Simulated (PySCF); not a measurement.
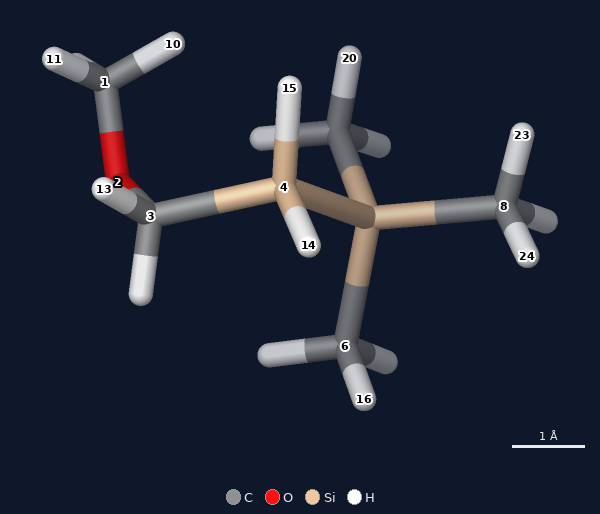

Figure 1. The input geometry (stick view, seen at a tilt; atoms are numbered from 1 in the order of the input). Bond lengths as drawn: C–H 1.09 to 1.10 Å, C–O 1.40 to 1.42 Å, C–Si 1.91 to 1.92 Å, H–Si 1.47 to 1.48 Å and Si–Si 2.33 Å.

**Run report: C₅H₁₆OSi₂, NMR shielding calculation**

C₅H₁₆OSi₂, SMILES COC[SiH2][Si](C)(C)C, computed with GIAO mPW1PW91/cc-pVDZ NMR shielding, non-relativistic, gas phase (PySCF 2.14.0).

The geometry comes from this level: GFN2-xTB. Figures and captions count atoms from 1; the log counts them from 0 in places.

Input file
```
{"job": {"xc": "mPW1PW91", "basis": "cc-pVDZ", "kind": "nmr", "pop": false}, "charge": 0, "multiplicity": 1}
C      2.850158     0.114396     0.848191
O      2.014154    -1.004101     0.760183
C      1.820022    -1.458324    -0.574204
Si     0.656824    -0.315914    -1.590379
Si    -1.155464     0.264686    -0.242760
C     -1.994234    -1.295293     0.480182
C     -0.650153     1.383379     1.225127
C     -2.455812     1.214320    -1.275409
H      2.968659     0.334603     1.908179
H      2.419928     0.986570     0.341736
H      3.835315    -0.091678     0.409190
H      1.367487    -2.445894    -0.466171
H      2.795412    -1.602467    -1.057818
H      0.355750    -1.090872    -2.804742
H      1.458854     0.815799    -2.093713
H     -2.336149    -1.962769    -0.305986
H     -2.855993    -1.043663     1.092845
H     -1.300061    -1.850658     1.104102
H     -1.509716     1.669648     1.825898
H     -0.171142     2.297832     0.885537
H      0.048238     0.867111     1.876726
H     -3.319033     1.488885    -0.676109
H     -2.041494     2.128997    -1.688703
H     -2.813287     0.615170    -2.107302
```

The first line tells a small driver script what to run in PySCF; the rest is the geometry in Å.

Machine: 1 CPU thread, shared host.

Command:
```bash
OMP_NUM_THREADS=1 python <driver script> task.json out
```

Output
```
coarse grid: 19688 points
cycle   1  E = -854.2115385177  dE =  4.132e-01  |g| = 6.953e-01  |ddm| = 8.395e+00
cycle   2  E = -854.1302401225  dE =  8.130e-02  |g| = 9.327e-01  |ddm| = 2.567e+00
cycle   3  E = -854.3215707761  dE = -1.913e-01  |g| = 1.177e-01  |ddm| = 1.435e+00
cycle   4  E = -854.3241612528  dE = -2.590e-03  |g| = 3.552e-02  |ddm| = 2.055e-01
cycle   5  E = -854.3244499196  dE = -2.887e-04  |g| = 6.189e-03  |ddm| = 6.511e-02
cycle   6  E = -854.3244615517  dE = -1.163e-05  |g| = 1.370e-03  |ddm| = 1.717e-02
cycle   7  E = -854.3244621281  dE = -5.764e-07  |g| = 2.075e-04  |ddm| = 3.749e-03
final grid: 177056 points
cycle   8  E = -854.3409964037  dE = -2.947e-05  |g| = 8.946e-03  |ddm| = 6.207e-02
cycle   9  E = -854.3409870611  dE =  9.343e-06  |g| = 1.126e-02  |ddm| = 3.091e-02
cycle  10  E = -854.3410151968  dE = -2.814e-05  |g| = 1.146e-03  |ddm| = 1.677e-02
cycle  11  E = -854.3410154657  dE = -2.690e-07  |g| = 1.344e-04  |ddm| = 1.780e-03
cycle  12  E = -854.3410154697  dE = -3.981e-09  |g| = 5.108e-05  |ddm| = 3.470e-04
cycle  13  E = -854.3410154706  dE = -8.456e-10  |g| = 1.231e-05  |ddm| = 1.234e-04
```

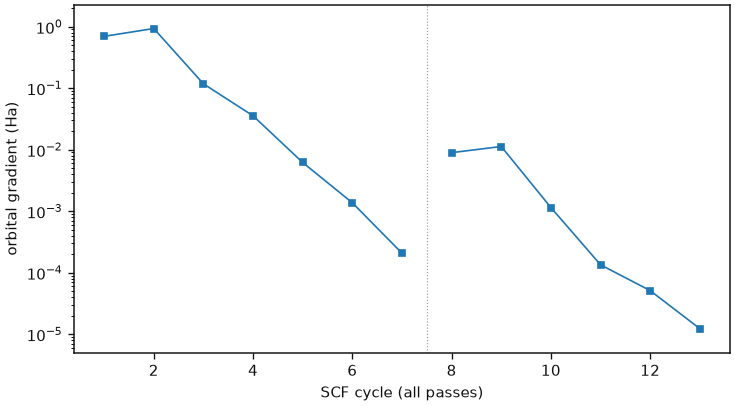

Figure 2. Convergence of the self-consistent field: orbital gradient against the SCF cycle. The dotted line marks the change from a coarse to the final integration grid. The first 7 cycles use a coarse grid, the final grid takes over at cycle 8, and the field converges after 13 cycles in all.

```
converged SCF energy = -854.3410154706

GIAO shielding tensors (ppm)
atom      isotropic    diamagn.    paramagn.     s11        s22        s33       span
  0 C      140.909     246.110    -105.201    109.308    122.531    190.889     81.581
  1 O      333.340     394.594     -61.254    296.048    334.843    369.129     73.081
  2 C      137.223     244.864    -107.641     97.813    115.287    198.568    100.755
  3 Si     484.627     886.906    -402.279    449.800    471.948    532.132     82.332
  4 Si     429.376     886.853    -457.476    411.714    433.670    442.745     31.031
  5 C      198.677     247.146     -48.469    195.915    196.922    203.194      7.278
  6 C      196.887     248.374     -51.488    192.560    196.231    201.868      9.308
  7 C      197.829     245.081     -47.252    194.582    196.058    202.846      8.265
  8 H       28.225      30.443      -2.218     24.821     25.655     34.199      9.378
  9 H       28.474      34.150      -5.676     24.644     28.555     32.222      7.577
 10 H       28.862      28.881      -0.019     25.013     26.414     35.160     10.147
 11 H       27.723      31.568      -3.844     23.730     27.125     32.315      8.585
 12 H       28.333      29.708      -1.376     23.279     28.210     33.509     10.229
 13 H       28.385      32.035      -3.650     24.825     26.462     33.868      9.044
 14 H       27.706      32.823      -5.117     24.507     26.257     32.356      7.849
 15 H       31.659      31.145       0.513     27.631     28.778     38.567     10.936
 16 H       31.592      30.412       1.180     27.515     28.740     38.521     11.006
 17 H       31.365      32.853      -1.488     26.606     30.019     37.469     10.863
 18 H       31.597      31.197       0.400     27.371     28.858     38.562     11.190
 19 H       31.557      32.682      -1.124     27.952     28.909     37.811      9.860
 20 H       31.355      34.159      -2.804     26.620     29.991     37.454     10.834
 21 H       31.670      29.243       2.427     27.566     28.940     38.504     10.938
 22 H       31.686      30.432       1.254     27.441     29.321     38.295     10.854
 23 H       31.707      29.855       1.852     27.453     29.173     38.494     11.041
```

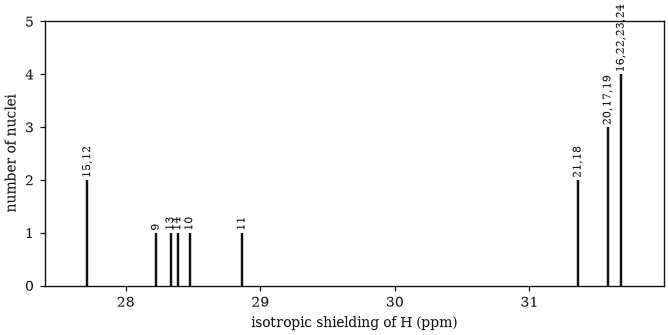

Figure 3. Isotropic shieldings of the hydrogen nuclei in this fixed geometry, labelled by atom number; shielding grows to the right, so chemical shift grows to the left. The least shielded is H15 (27.7 ppm), the most shielded H24 (31.7 ppm).

Summary

```json
{"quantity": "outcome", "value": "converged"}
{"quantity": "total energy", "value": "−854.341015 hartree"}
{"quantity": "HOMO", "value": "−6.76 eV"}
{"quantity": "LUMO", "value": "0.65 eV"}
{"quantity": "dipole moment", "value": "0.46 D"}
{"quantity": "isotropic shielding, C", "value": "137.2 to 198.7 ppm"}
{"quantity": "isotropic shielding, O", "value": "333.3 ppm"}
{"quantity": "isotropic shielding, Si", "value": "429.4 to 484.6 ppm"}
{"quantity": "isotropic shielding, H", "value": "27.7 to 31.7 ppm"}
{"quantity": "wall time", "value": "64 s"}
{"quantity": "peak memory", "value": "0.94 GiB"}
```

Hardware: one thread of Arm Neoverse N1. The machine was shared with other jobs.
